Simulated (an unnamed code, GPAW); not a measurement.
**A Sn chain with a Cu atom bridging one bond: relaxation, then transmission at several levels**

Aim: the conductance of a Sn chain with a Cu atom bridging one bond after relaxation, and whether geometry, basis or functional moves it most.

Main program and level: GPAW 26.7.0 and the unnamed code; unnamed-code plane waves; relaxation of the junction with the lead ends held; PAW set soft_1, in the first sound run; inputs show where later runs differ.

**1. The structure**

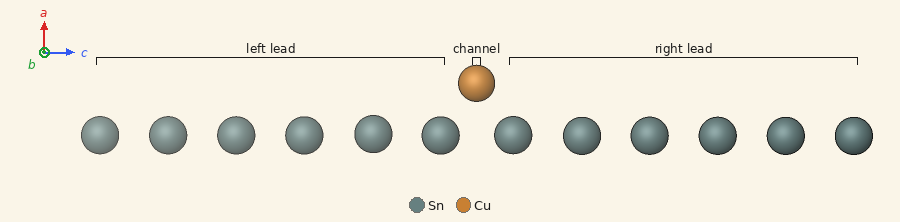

The starting structure, seen from the side, with the c axis across the page (tin teal, copper orange).

The cell holds 13 atoms: 12 Sn and 1 Cu. Cell: a = 9.000 Å, b = 9.000 Å, c = 33.200 Å, α = 90.0°, β = 90.0°, γ = 90.0°. Regions: left lead, 6 atoms (6 Sn); channel, 1 atom (1 Cu); right lead, 6 atoms (6 Sn). Vacuum lies along a and b. The structure is stacked along c, and the current runs across the ab planes.

**2. Relaxation**

Transmission follows bond lengths closely, so the atoms between the held lead ends are relaxed first, from a slightly shaken start that lets symmetry break.

The input, input.yaml:

```yaml
crystal:
  lattice:
    - [9.0, 0.0, 0.0]
    - [0.0, 9.0, 0.0]
    - [0.0, 0.0, 33.2]
  atoms:
    - { symbol: Sn, position: [0.5, 0.5, 0.0414156627] }
    - { symbol: Sn, position: [0.5, 0.5, 0.124246988] }
    - { symbol: Sn, position: [0.5, 0.5, 0.2070783133] }
    - { symbol: Sn, position: [0.5, 0.5, 0.2899096386] }
    - { symbol: Sn, position: [0.5060891885, 0.4897388936, 0.3736066843] }
    - { symbol: Sn, position: [0.5002321241, 0.5043941667, 0.4559207493] }
    - { symbol: Cu, position: [0.7330612241, 0.5001058125, 0.4995335276] }
    - { symbol: Sn, position: [0.5019349497, 0.5014403562, 0.5441052656] }
    - { symbol: Sn, position: [0.4991756539, 0.5023981356, 0.6278954663] }
    - { symbol: Sn, position: [0.5, 0.5, 0.7100903614] }
    - { symbol: Sn, position: [0.5, 0.5, 0.7929216867] }
    - { symbol: Sn, position: [0.5, 0.5, 0.875753012] }
    - { symbol: Sn, position: [0.5, 0.5, 0.9585843373] }
kpoints:
  mp_grid: { grid: [1, 1, 3] }
hamiltonian:
  xc: pbe
  pseudopotentials: { kind: paw, paw: { folder: soft_1 } }
scf:
  occupations: { method: fermi_dirac, width: 0.1 }
relax:
  f_tol: 0.03
  max_steps: 80
  constraints: [{ sites: [0, 1, 2, 3, 9, 10, 11, 12] }]
```

Started as:

```sh
$ dft run input.yaml --threads 4 --pin off --max-ram 8192MiB --backend cpu --events-out ev --progress --plain --runs-dir out
```

Numbers of over 12 decimals in the logs are rounded to 6 here.

What it wrote:

```text
Engine: dft, x86_64-unknown-linux-gnu
Pseudopotentials: kind: paw
Pseudopotential: Sn, paw, valence charge 14, recommended cutoff 420 eV (normal), soft_1/Sn.paw
Pseudopotential: Cu, paw, valence charge 19, recommended cutoff 420 eV (normal), soft_1/Cu.paw
Functional definition: PBE
  parameter kappa = 0.804
  parameter beta = 0.066725
  exchange = pbe_x(kappa = kappa, mu = beta*pi^2/3)
  correlation = pbe_c(beta = beta)
Crystal: 13 atoms, lattice volume = 2689.200 Å³
Basis set: ecut = 420 eV, 52467 PW (Γ), exchange–correlation on 128×128×450 points (8 copies of the dense FFT grid, shifted against one another)
Bands: 113, of which v1, the nominal top of the filled ones, is band 94 counted from 1 (93 counted from 0)
Symmetry: 1 space group operations
Space group: P1 (ITA 1), of the structure as read, at distance tolerance 1.4e-4 Å
k-points: 2 of 3 (time reversal used)
Non-local potential: Sn, projectors of the file, l = 0: 2, l = 1: 2, l = 2: 2, l = 3: 1
Non-local potential: Cu, projectors of the file, l = 0: 3, l = 1: 2, l = 2: 3, l = 3: 1
PAW form: soft (Blöchl's): semilocal exchange-correlation on the pseudo side does not see the compensation charge
PAW one-centre angular grid: Sn, 590 points (default); XC on 64 Gauss nodes
PAW one-centre angular grid: Cu, 590 points (default); XC on 64 Gauss nodes
Initial density: superposition of atomic densities (neutral atoms: chi_scale 0, normalization atom)
Initial wavefunctions: pseudopotential atomic-orbital guess
Functional: x = pbe(κ = 0.804, μ = 0.219515), c = pbe(β = 0.066725)
SCF iter   1: F=—  HF=-78901.199692 eV  |F-HF|=—  |Δ(HF+E_count)|=         —  Δρ=2.09e-2  dr2=1.36e1  ethr=3.10e-3  ⟨swp⟩=6.0  Hψ=832  notcnv=0
preconditioner: auto → LDOS  [metal: Δε(μ)=0.144 eV  Ē_g=5.120 eV  σ=0.100 eV  W_gap=0.32  n_scr=262 (ndim 8)  ℏωp=5.5 eV  f_vac=0.693  D(μ)=13.19/eV (n_scr^D=36)  β→1.0]
SCF iter   2: F=—  HF=-78899.671745 eV  |F-HF|=—  |Δ(HF+E_count)|=    1.53e0  Δρ=5.78e-3  dr2=2.98e0  ethr=3.10e-3  ⟨swp⟩=3.5  Hψ=521  notcnv=0
SCF iter   3: F=—  HF=-78899.803394 eV  |F-HF|=—  |Δ(HF+E_count)|=   1.32e-1  Δρ=6.00e-3  dr2=8.45e-1  ethr=1.59e-3  ⟨swp⟩=3.5  Hψ=512  notcnv=0
SCF iter   4: F=—  HF=-78899.767954 eV  |F-HF|=—  |Δ(HF+E_count)|=   3.54e-2  Δρ=9.49e-4  dr2=5.44e-2  ethr=4.52e-4  ⟨swp⟩=2.0  Hψ=450  notcnv=0
SCF iter   5: F=—  HF=-78899.784076 eV  |F-HF|=—  |Δ(HF+E_count)|=   1.61e-2  Δρ=1.42e-3  dr2=4.24e-2  ethr=2.91e-5  ⟨swp⟩=2.0  Hψ=475  notcnv=0
SCF iter   6: F=—  HF=-78899.781714 eV  |F-HF|=—  |Δ(HF+E_count)|=   2.36e-3  Δρ=3.90e-4  dr2=4.52e-3  ethr=2.27e-5  ⟨swp⟩=2.0  Hψ=241  notcnv=0
SCF iter   7: F=—  HF=-78899.782992 eV  |F-HF|=—  |Δ(HF+E_count)|=   1.28e-3  Δρ=1.09e-4  dr2=3.04e-4  ethr=2.42e-6  ⟨swp⟩=2.0  Hψ=282  notcnv=0
SCF iter   8: F=-78899.783017 eV  HF=-78899.783010 eV  |F-HF|=6.72e-6  |Δ(HF+E_count)|=   1.80e-5  Δρ=1.76e-5  dr2=1.37e-5  ethr=1.20e-8  ⟨swp⟩=4.5  Hψ=942  notcnv=0
SCF 1 converged in 8 iterations: F = -78899.783017 eV  dr2 = 1.37e-5
  greatest PAW one-centre occupation: 1.000 electrons in one spin orbital (limit 2), on the Cu atom at site 6 (counted from 0), in its partial waves of l = 0
relax step   1: F+E_penalty+E_count = -78899.78301664 eV  Δ(F+E_penalty+E_count) = +0.000e0 eV  max|allowed force component| = 5.171e-1 eV/Å  Δτ_max = 0.0000 Å  (8 SCF iters, dr2 threshold 2.25e-5 eV, accepted)
Initial density: handed on by an earlier stage of this run
Initial wavefunctions: those handed on with the density
iter 1 solved again at ethr=1.10e-4 eV; its pass at ethr=3.10e-3 eV (dr2=2.06e-1 eV) is discarded
SCF iter   1: F=—  HF=-78899.841665 eV  |F-HF|=—  |Δ(HF+E_count)|=         —  Δρ=1.25e-3  dr2=1.68e-1  ethr=1.10e-4  ⟨swp⟩=1.0  Hψ=703  notcnv=0
preconditioner: auto → LDOS  [metal: Δε(μ)=0.120 eV  Ē_g=5.176 eV  σ=0.100 eV  W_gap=0.27  n_scr=262 (ndim 8)  ℏωp=5.5 eV  f_vac=0.709  D(μ)=13.67/eV (n_scr^D=38)  β→1.0]
SCF iter   2: F=—  HF=-78899.824288 eV  |F-HF|=—  |Δ(HF+E_count)|=   1.74e-2  Δρ=8.66e-4  dr2=1.91e-2  ethr=9.01e-5  ⟨swp⟩=2.0  Hψ=306  notcnv=0
SCF iter   3: F=—  HF=-78899.828513 eV  |F-HF|=—  |Δ(HF+E_count)|=   4.23e-3  Δρ=8.91e-4  dr2=1.35e-2  ethr=1.02e-5  ⟨swp⟩=2.0  Hψ=486  notcnv=0
SCF iter   4: F=—  HF=-78899.825799 eV  |F-HF|=—  |Δ(HF+E_count)|=   2.71e-3  Δρ=1.34e-4  dr2=9.78e-4  ethr=7.22e-6  ⟨swp⟩=2.0  Hψ=393  notcnv=0
SCF iter   5: F=—  HF=-78899.825648 eV  |F-HF|=—  |Δ(HF+E_count)|=   1.51e-4  Δρ=3.40e-5  dr2=6.40e-5  ethr=5.23e-7  ⟨swp⟩=3.0  Hψ=485  notcnv=0
SCF iter   6: F=—  HF=-78899.825671 eV  |F-HF|=—  |Δ(HF+E_count)|=   2.33e-5  Δρ=1.96e-5  dr2=1.81e-5  ethr=8.94e-9  ⟨swp⟩=5.0  Hψ=736  notcnv=0
SCF iter   7: F=-78899.825671 eV  HF=-78899.825670 eV  |F-HF|=2.74e-7  |Δ(HF+E_count)|=   1.09e-6  Δρ=3.95e-6  dr2=9.92e-7  ethr=8.94e-9  ⟨swp⟩=5.0  Hψ=709  notcnv=0
SCF 2 converged in 7 iterations: F = -78899.825671 eV  dr2 = 9.92e-7
relax step   2: F+E_penalty+E_count = -78899.82567050 eV  Δ(F+E_penalty+E_count) = -4.265e-2 eV  max|allowed force component| = 1.835e-1 eV/Å  Δτ_max = 0.1120 Å  (7 SCF iters, dr2 threshold 1.67e-5 eV, accepted)
SCF iter   1: F=—  HF=-78899.884579 eV  |F-HF|=—  |Δ(HF+E_count)|=         —  Δρ=1.51e-3  dr2=1.25e-1  ethr=1.90e-3  ⟨swp⟩=4.0  Hψ=458  notcnv=0
preconditioner: auto → LDOS  [metal: Δε(μ)=0.107 eV  Ē_g=5.158 eV  σ=0.100 eV  W_gap=0.26  n_scr=262 (ndim 8)  ℏωp=5.5 eV  f_vac=0.708  D(μ)=13.91/eV (n_scr^D=38)  β→1.0]
SCF iter   2: F=—  HF=-78899.876972 eV  |F-HF|=—  |Δ(HF+E_count)|=   7.61e-3  Δρ=1.33e-3  dr2=4.03e-2  ethr=6.70e-5  ⟨swp⟩=2.0  Hψ=484  notcnv=0
SCF iter   3: F=—  HF=-78899.880083 eV  |F-HF|=—  |Δ(HF+E_count)|=   3.11e-3  Δρ=8.30e-4  dr2=1.26e-2  ethr=2.15e-5  ⟨swp⟩=2.0  Hψ=452  notcnv=0
SCF iter   4: F=—  HF=-78899.877486 eV  |F-HF|=—  |Δ(HF+E_count)|=   2.60e-3  Δρ=7.90e-5  dr2=8.93e-4  ethr=6.73e-6  ⟨swp⟩=2.0  Hψ=427  notcnv=0
SCF iter   5: F=—  HF=-78899.877948 eV  |F-HF|=—  |Δ(HF+E_count)|=   4.62e-4  Δρ=3.58e-5  dr2=1.24e-4  ethr=4.77e-7  ⟨swp⟩=2.0  Hψ=253  notcnv=0
SCF iter   6: F=—  HF=-78899.877976 eV  |F-HF|=—  |Δ(HF+E_count)|=   2.72e-5  Δρ=1.39e-5  dr2=5.81e-6  ethr=6.61e-8  ⟨swp⟩=2.0  Hψ=373  notcnv=0
SCF iter   7: F=-78899.877978 eV  HF=-78899.877977 eV  |F-HF|=5.73e-7  |Δ(HF+E_count)|=   1.45e-6  Δρ=4.03e-6  dr2=6.65e-7  ethr=1.13e-9  ⟨swp⟩=5.0  Hψ=727  notcnv=0
SCF 3 converged in 7 iterations: F = -78899.877978 eV  dr2 = 6.65e-7
relax step   3: F+E_penalty+E_count = -78899.87797766 eV  Δ(F+E_penalty+E_count) = -5.231e-2 eV  max|allowed force component| = 1.583e-1 eV/Å  Δτ_max = 0.1951 Å  (7 SCF iters, dr2 threshold 2.10e-6 eV, accepted)
[...]
relax step   4: F+E_penalty+E_count = -78899.95022410 eV  Δ(F+E_penalty+E_count) = -7.225e-2 eV  max|allowed force component| = 2.144e-1 eV/Å  Δτ_max = 0.2000 Å  (7 SCF iters, dr2 threshold 3.15e-6 eV, accepted)
[...]
relax step   5: F+E_penalty+E_count = -78900.01770019 eV  Δ(F+E_penalty+E_count) = -6.748e-2 eV  max|allowed force component| = 1.594e-1 eV/Å  Δτ_max = 0.1953 Å  (6 SCF iters, dr2 threshold 3.42e-5 eV, accepted)
[...]
relax step   6: F+E_penalty+E_count = -78900.04780369 eV  Δ(F+E_penalty+E_count) = -3.010e-2 eV  max|allowed force component| = 5.776e-2 eV/Å  Δτ_max = 0.1916 Å  (6 SCF iters, dr2 threshold 1.41e-5 eV, accepted)
[...]
relax step   7: F+E_penalty+E_count = -78900.05354109 eV  Δ(F+E_penalty+E_count) = -5.737e-3 eV  max|allowed force component| = 1.060e-2 eV/Å  Δτ_max = 0.1637 Å  (8 SCF iters, accepted)
SCF iter   1: F=—  HF=-78900.057595 eV  |F-HF|=—  |Δ(HF+E_count)|=         —  Δρ=8.83e-4  dr2=1.86e-2  ethr=1.11e-4  ⟨swp⟩=4.0  Hψ=544  notcnv=0
preconditioner: auto → LDOS  [metal: Δε(μ)=0.089 eV  Ē_g=5.116 eV  σ=0.100 eV  W_gap=0.21  n_scr=262 (ndim 8)  ℏωp=5.5 eV  f_vac=0.705  D(μ)=14.14/eV (n_scr^D=38)  β→1.0]
SCF iter   2: F=—  HF=-78900.056474 eV  |F-HF|=—  |Δ(HF+E_count)|=   1.12e-3  Δρ=7.35e-4  dr2=1.32e-2  ethr=9.95e-6  ⟨swp⟩=2.0  Hψ=457  notcnv=0
SCF iter   3: F=—  HF=-78900.055142 eV  |F-HF|=—  |Δ(HF+E_count)|=   1.33e-3  Δρ=4.26e-4  dr2=3.20e-3  ethr=7.05e-6  ⟨swp⟩=2.0  Hψ=414  notcnv=0
SCF iter   4: F=—  HF=-78900.054516 eV  |F-HF|=—  |Δ(HF+E_count)|=   6.26e-4  Δρ=5.73e-5  dr2=2.41e-4  ethr=1.71e-6  ⟨swp⟩=2.0  Hψ=395  notcnv=0
SCF iter   5: F=—  HF=-78900.054542 eV  |F-HF|=—  |Δ(HF+E_count)|=   2.61e-5  Δρ=2.57e-5  dr2=3.64e-5  ethr=1.29e-7  ⟨swp⟩=2.0  Hψ=228  notcnv=0
SCF iter   6: F=—  HF=-78900.054642 eV  |F-HF|=—  |Δ(HF+E_count)|=   1.00e-4  Δρ=1.10e-5  dr2=3.38e-6  ethr=1.94e-8  ⟨swp⟩=2.0  Hψ=316  notcnv=0
SCF iter   7: F=—  HF=-78900.054643 eV  |F-HF|=—  |Δ(HF+E_count)|=   3.42e-7  Δρ=2.45e-6  dr2=4.44e-7  ethr=1.81e-9  ⟨swp⟩=2.0  Hψ=391  notcnv=0
SCF iter   8: F=-78900.054643 eV  HF=-78900.054643 eV  |F-HF|=2.53e-8  |Δ(HF+E_count)|=   2.79e-7  Δρ=1.20e-6  dr2=3.84e-8  ethr=5.35e-11  ⟨swp⟩=5.5  Hψ=749  notcnv=0
SCF 8 converged in 8 iterations: F = -78900.054643 eV  dr2 = 3.84e-8
relax step   8: F+E_penalty+E_count = -78900.05464305 eV  Δ(F+E_penalty+E_count) = -1.102e-3 eV  max|allowed force component| = 1.898e-2 eV/Å  Δτ_max = 0.1104 Å  (8 SCF iters, accepted)
SCF converged after 8 iterations
Free energy (F): -78900.054643 eV
Harris-Foulkes:  -78900.054643 eV  (|F-HF|=2.53e-8)
Internal energy: -78899.580394 eV  (E = F + TS)
E sigma→0 (E₀):  -78899.817518 eV
Entropy (-TS):   -0.474250 eV (-36.481 meV/atom)
Fermi energy:    -2.444968 eV
--- Per-component energies (eV) ---
  E_band       = -3860.280992
  E_kinetic    = 2249.816594
  E_local      = -47561.007899  (includes V_loc(G=0)·N_el)
  E_nonlocal   = 2641.100383
  E_hartree    = 22228.418230
  E_xc         = -1554.035685
  E_vxc        = -1015.465424  (∫ρ·V_xc dr)
  E_paw        = -54249.522503  (= ΣΔE_a)
  E_vpaw       = -4631.584856  (= ΣTr[D̂ρ^β])
  E_aug_tail   = 0.004545  (compensation charges beyond the density's cutoff)
  E_ewald      = -2654.354059
  E_smearing   = -0.474250  (= −TS)
  E_closure    = -0.000000  (closes the sum)
  Σ components = -78900.054643   (vs F -78900.054643, Δ=0.00e0)
--- Forces (eV/Å), atoms counted from 1 ---
  atom   1  Sn     0.00704710     0.00015406    -0.05806818
  atom   2  Sn     0.01585448    -0.00355432    -0.00505324
  atom   3  Sn    -0.00050836    -0.00006887     0.13432706
  atom   4  Sn    -0.01651529     0.00345951     0.50724594
  atom   5  Sn    -0.00443917     0.00043535    -0.01898455
  atom   6  Sn    -0.00171775     0.00016829     0.01838174
  atom   7  Cu    -0.00168319    -0.00237674    -0.00162855
  atom   8  Sn     0.00160313     0.00213483    -0.00565555
  atom   9  Sn    -0.00230898     0.00182502     0.00530648
  atom  10  Sn    -0.01263293    -0.00079094    -0.51484887
  atom  11  Sn    -0.00403837     0.00036473    -0.12609136
  atom  12  Sn     0.01099234     0.00000769     0.01917164
  atom  13  Sn     0.00825071    -0.00176154     0.04589740
  max |Σ_I F_I| component: 9.63e-5 eV/Å
--- Relaxed structure (8 steps of the walk, 8 accepted, 0 SCFs on fresh bases) ---
  F+E_penalty+E_count = -78900.05464305 eV   max|allowed force component| = 1.898e-2 eV/Å
  atoms:
    - { symbol: Sn, position: [0.5, 0.5, 0.0414156627] }
    - { symbol: Sn, position: [0.5, 0.5, 0.124247] }
    - { symbol: Sn, position: [0.5, 0.5, 0.2070783133] }
    - { symbol: Sn, position: [0.5, 0.5, 0.2899096386] }
    - { symbol: Sn, position: [0.585707, 0.487378, 0.372813] }
    - { symbol: Sn, position: [0.454639, 0.514959, 0.453796] }
    - { symbol: Cu, position: [0.679761, 0.479558, 0.499289] }
    - { symbol: Sn, position: [0.451202, 0.493156, 0.544298] }
    - { symbol: Sn, position: [0.577783, 0.492963, 0.626658] }
    - { symbol: Sn, position: [0.5, 0.5, 0.7100903614] }
    - { symbol: Sn, position: [0.5, 0.5, 0.7929216867] }
    - { symbol: Sn, position: [0.5, 0.5, 0.875753012] }
    - { symbol: Sn, position: [0.5, 0.5, 0.958584] }
```

Elapsed: 99 s, on 4 threads of Intel Xeon Platinum 8488C (Sapphire Rapids), shared host; peak memory 2.9 GiB.

Step by step:

```
step  energy less that of the first step (eV)  largest force component (eV/Å)
   1                                   0.0000                          0.5171
   2                                  -0.0427                          0.1835
   3                                  -0.0950                          0.1583
   4                                  -0.1672                          0.2144
   5                                  -0.2347                          0.1594
   6                                  -0.2648                          0.0578
   7                                  -0.2705                          0.0106
   8                                  -0.2716                          0.0190
```

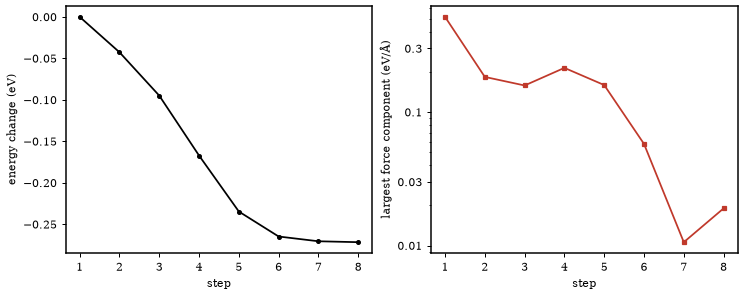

Energy and largest force along the relaxation.

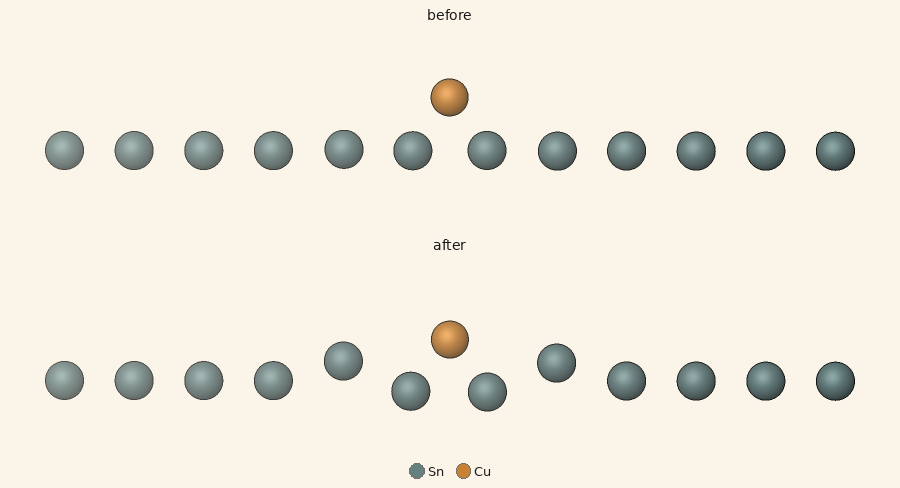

The structure before and after the relaxation, drawn at the same scale.

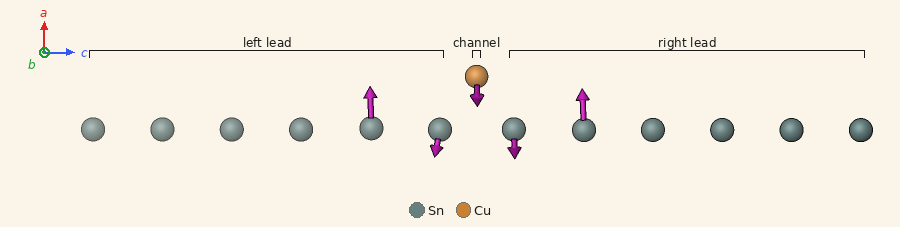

Displacements in the relaxation, exaggerated; the longest in the cell stands for 0.72 Å.

The atoms that moved most (Å):

```
atom      dx      dy      dz  length
 Sn5   0.717  -0.021  -0.026   0.717
 Sn9   0.707  -0.085  -0.041   0.714
 Cu7  -0.480  -0.185  -0.008   0.514
 Sn8  -0.457  -0.075   0.006   0.463
 Sn6  -0.410   0.095  -0.071   0.427
```

Numbers from this step:

```
free energy         : -78900.0546 eV
smearing term TS    : 0.4742 eV
symmetry operations : 1
```

The relaxation lowered the energy of the cell by 0.272 eV.

[end of part 1 of 4]

[Logs are printed without paths, hosts, clocks, repeated set-up lines and the standing remarks that a program may print on its own settings, such as how far it seeks lower states.]

[Hosts, paths, dates, database ids (printed as entryN), source tags and the programs' standing remarks are cut or masked in the printed files.]
